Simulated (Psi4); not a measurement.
**UMP2/pcseg-4 (density fitting, density fitting for correlation, sweep point 5) run of CH2O (SMILES [CH2][O])**

Aim: the vertical ionisation energy of CH2O at UMP2/pcseg-4 (density fitting, density fitting for correlation, sweep point 5), from 2 runs. Input form: a Python script.

The results are computed with Psi4 1.11.

**1. The system as given**

The species is CH2O (4 atoms), meant as a triplet with charge 0. As SMILES, `[CH2][O]`. The coordinates come from a GFN2-xTB relaxation.

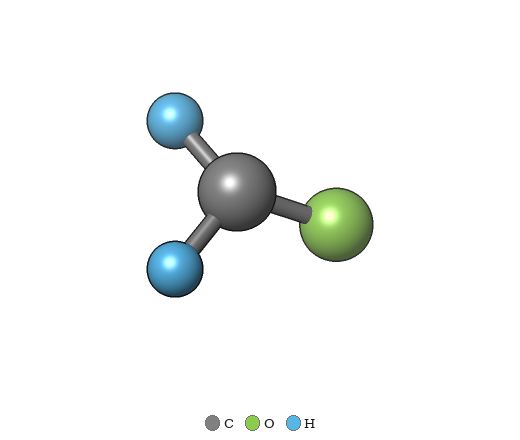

Viewed from a chosen angle; carbon grey, oxygen green, hydrogen blue.

**2. The energy at UMP2/pcseg-4 (density fitting, density fitting for correlation, sweep point 5)**

Input file job.py:

```python
import psi4

psi4.set_memory('1600 MB')
psi4.set_num_threads(1)
psi4.set_output_file('psi4.out', False)

geom = psi4.geometry("""
0 3
C      0.053560    -0.032980    -0.216490
O      0.971140     0.673500     0.315200
H     -0.951980     0.417180    -0.270270
H     -0.072720    -1.057700     0.171560
symmetry c1
""")

psi4.set_options({
    'basis': 'pcseg-4',
    'reference': 'uhf',
    'puream': True,
    'scf_type': 'df',
    'num_frozen_docc': 2,
    'maxiter': 150,
})

result, w = psi4.energy("mp2", return_wfn=True)
print(f'mp2 energy: {result:.10f} Eh')
```

Started as:

```sh
$ python job.py
```

psi4.out:

```text
[...]
  Running in c1 symmetry.
[...]
  Nuclear repulsion =   30.166843978305476
[...]
  Multiplicity = 3
[...]
  Nalpha       = 9
  Nbeta        = 7
[...]
    Number of basis functions: 324
[...]
   @DF-UHF iter   1:  -113.74768581662497   -7.52827e-01   9.30675e-04 ADIIS/DIIS
[...]
   @DF-UHF iter  14:  -113.84584557627993   -1.79625e-11   3.14375e-09 DIIS
[...]
   @S^2 Observed:                2.018975486E+00
[...]
    Orbital Energies [Eh]
    ---------------------
    Alpha Occupied:
       1A    -20.663626     2A    -11.288910     3A     -1.482320
       4A     -0.919649     5A     -0.752889     6A     -0.698822
       7A     -0.663036     8A     -0.529359     9A     -0.361225
    Alpha Virtual:
      10A      0.059841    11A      0.084255    12A      0.085830
      13A      0.092894    14A      0.116683    15A      0.199398
      16A      0.221386    17A      0.231852    18A      0.235741
      19A      0.276856    20A      0.285687    21A      0.291232
      22A      0.312521    23A      0.319009    24A      0.366496
      25A      0.381146    26A      0.387041    27A      0.399651
[...]
  @DF-UHF Final Energy:  -113.84584557627993
   => Energetics <=
    Nuclear Repulsion Energy =             30.1668439783054758
    One-Electron Energy =                -214.8818103952900742
    Two-Electron Energy =                  70.8691208407046673
    Total Energy =                       -113.8458455762799275
  UHF NO Occupations:
  HONO-2 :    7  A 1.9958864
  HONO-1 :    8  A 1.0000000
[...]
 Multipole Moments:
 ------------------------------------------------------------------------------------
     Multipole            Electronic (a.u.)      Nuclear  (a.u.)        Total (a.u.)
 ------------------------------------------------------------------------------------
 L = 1.  Multiply by 2.5417464519 to convert [e a0] to [Debye]
 Dipole X            :          1.4345886           -1.9044757           -0.4698871
 Dipole Y            :          0.9457427           -1.2067611           -0.2610184
 Dipole Z            :          0.3019197           -0.2378567            0.0640629
 Magnitude           :                                                    0.5413211
[...]
```

The script printed:

```text
mp2 energy: -114.2201900872 Eh
```

It took 18 s on 1 thread of Intel Xeon Platinum 8488C (Sapphire Rapids), shared host; peak memory 0.77 GiB.

**3. The doublet cation at the same level**

Input file ch2o.py:

```python
import psi4

psi4.set_memory(1600000000)
psi4.set_num_threads(1)
psi4.set_output_file('psi4.out', False)

m = psi4.geometry("""
1 2
C      0.053560    -0.032980    -0.216490
O      0.971140     0.673500     0.315200
H     -0.951980     0.417180    -0.270270
H     -0.072720    -1.057700     0.171560
units angstrom
symmetry c1
""")

psi4.set_options({
    'reference': 'uhf',
    'puream': True,
    'scf_type': 'df',
    'num_frozen_docc': 2,
    'maxiter': 150,
})

e_tot = psi4.energy('mp2/pcseg-4', molecule=m)
print('E =', round(e_tot, 9))
```

Started as:

```sh
$ python ch2o.py
```

psi4.out:

```text
[...]
  Running in c1 symmetry.
[...]
  Nuclear repulsion =   30.166843978305476
[...]
  Multiplicity = 2
[...]
  Nalpha       = 8
  Nbeta        = 7
[...]
    Number of basis functions: 324
[...]
   @DF-UHF iter   1:  -113.41858340478638   -4.23725e-01   1.02101e-03 ADIIS/DIIS
[...]
   @DF-UHF iter  17:  -113.53914850737803   -1.29717e-10   9.10080e-09 DIIS
[...]
   @S^2 Observed:                8.447833997E-01
[...]
    Orbital Energies [Eh]
    ---------------------
    Alpha Occupied:
       1A    -21.065975     2A    -11.699965     3A     -1.849650
       4A     -1.239048     5A     -1.114888     6A     -1.045420
       7A     -0.985283     8A     -0.879411
    Alpha Virtual:
       9A     -0.248777    10A     -0.119479    11A     -0.089161
      12A     -0.081155    13A     -0.063513    14A     -0.038169
      15A      0.006126    16A      0.028745    17A      0.036308
      18A      0.047559    19A      0.064197    20A      0.075405
      21A      0.081173    22A      0.116135    23A      0.125652
      24A      0.160923    25A      0.163505    26A      0.182010
[...]
  @DF-UHF Final Energy:  -113.53914850737803
   => Energetics <=
    Nuclear Repulsion Energy =             30.1668439783054758
    One-Electron Energy =                -209.0818644300875349
    Two-Electron Energy =                  65.3758719444040253
    Total Energy =                       -113.5391485073780302
  UHF NO Occupations:
  HONO-2 :    6  A 1.9966220
  HONO-1 :    7  A 1.9590304
[...]
 Multipole Moments:
 ------------------------------------------------------------------------------------
     Multipole            Electronic (a.u.)      Nuclear  (a.u.)        Total (a.u.)
 ------------------------------------------------------------------------------------
 L = 1.  Multiply by 2.5417464519 to convert [e a0] to [Debye]
 Dipole X            :          0.8444377           -1.9044757           -1.0600380
 Dipole Y            :          0.4660930           -1.2067611           -0.7406682
 Dipole Z            :         -0.1245012           -0.2378567           -0.3623579
 Magnitude           :                                                    1.3429718
[...]
```

On the terminal:

```text
E = -113.902552489
```

It took 15 s on 1 thread of Intel Xeon Platinum 8488C (Sapphire Rapids), shared host; peak memory 0.77 GiB.

**4. What came out**

Level: UMP2/pcseg-4 (density fitting, density fitting for correlation, sweep point 5), 2 core orbitals frozen.

| quantity | value |
| --- | --- |
| triplet CH2O: total energy | -114.22019 Eh |
| triplet CH2O: HOMO energy (Hartree–Fock orbitals) (highest over α and β) | -9.83 eV |
| triplet CH2O: LUMO energy (Hartree–Fock orbitals) (lowest over α and β) | 1.60 eV |
| triplet CH2O: correlation energy (2 core orbitals frozen) | -374.3 mEh |
| triplet CH2O: ⟨S²⟩ of the reference determinant | 2.019 |
| doublet cation: total energy | -113.90255 Eh |
| doublet cation: HOMO energy (Hartree–Fock orbitals) (highest over α and β) | -23.90 eV |
| doublet cation: LUMO energy (Hartree–Fock orbitals) (lowest over α and β) | -7.03 eV |
| doublet cation: correlation energy (2 core orbitals frozen) | -363.4 mEh |
| doublet cation: ⟨S²⟩ of the reference determinant | 0.845 |
| vertical ionisation energy (to the doublet cation) | 8.643 eV |

What this shows: Removing an electron at fixed nuclei costs 8.64 eV (834 kJ/mol).
